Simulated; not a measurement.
System: C6H20CoN4 (charge +2, doublet).

```xyz
31

Co    0.0012    0.0085   -0.0061
N     0.4662    0.8548    1.7253
C     1.8220    1.5033    1.7088
C     2.9370    0.4761    1.5628
C     2.8800   -0.3518    0.2855
N     1.6046   -1.1411    0.1911
H    -0.2194    1.5691    2.0227
H     0.4483    0.1732    2.5063
H     1.8323    2.2305    0.8691
H     1.9617    2.0865    2.6426
H     3.9083    1.0107    1.5872
H     2.9556   -0.1953    2.4516
H     3.7459   -1.0447    0.2426
H     2.9381    0.2951   -0.6156
H     1.5431   -1.7482    1.0291
H     1.7120   -1.8198   -0.5809
N    -1.6108    1.1468   -0.1968
C    -2.8779    0.3426   -0.2779
C    -2.9387   -0.4880   -1.5535
C    -1.8134   -1.5027   -1.7101
N    -0.4654   -0.8388   -1.7364
H    -1.7189    1.8274    0.5737
H    -1.5623    1.7515   -1.0375
H    -2.9199   -0.3033    0.6250
H    -3.7517    1.0251   -0.2271
H    -3.9038   -1.0345   -1.5666
H    -2.9749    0.1818   -2.4432
H    -1.9552   -2.0863   -2.6434
H    -1.8091   -2.2311   -0.8713
H    -0.4618   -0.1545   -2.5152
H     0.2269   -1.5432   -2.0417
```

Geometry: PBE-D4/def2-SVP.

Computed with UKS PBE0-D4/def2-TZVP.

### What will maps of the electron density, electron localisation function and spin density show?

Co–N (1.98 Å): ρ at the midpoint is about 0.62 e/Å³; the ELF peaks at about 0.95 in the valence shell of N, 0.6 Å from its nucleus, and is about 0.30 at the midpoint.
N–H (1.03 Å): ρ at the midpoint is about 2.8 e/Å³; the ELF climbs to about 1 towards the hydrogen, as it does in any bond to H: an ordinary covalent bond to hydrogen.
The unpaired spin (1 electron) lies mostly on Co1 (about 1.0), in electrons by Hirshfeld's partition.

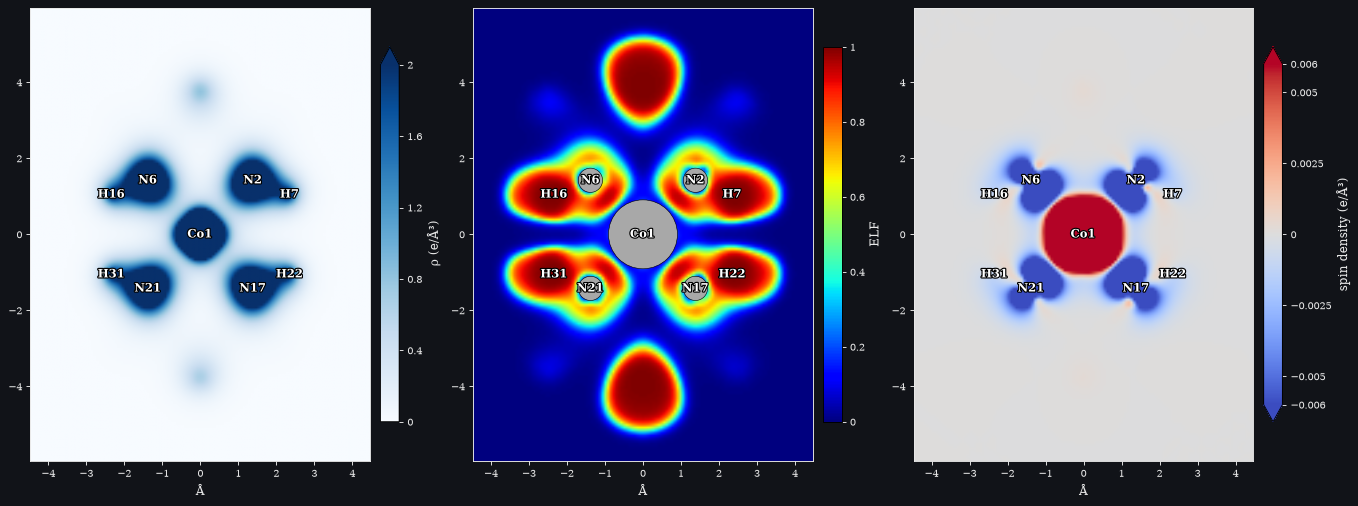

Computed electron density, electron localisation function and spin density on the plane of atoms N2, Co1 and N6, in this order. Grey discs cover the atomic cores in the ELF map. 

Cost: the PBE0-D4/def2-TZVP single point behind this (31 atoms in its input) took 13 s (wall time) on one NVIDIA H100 GPU, with 2 threads of AMD EPYC 7R13. Launch command: `dft run in.yaml --threads 2 --pin off --events-out ev --progress --plain --max-ram 32768MiB --backend cuda --devices 0, --max-vram 18GiB`. The host and GPU were shared with other jobs. The program was a development build.
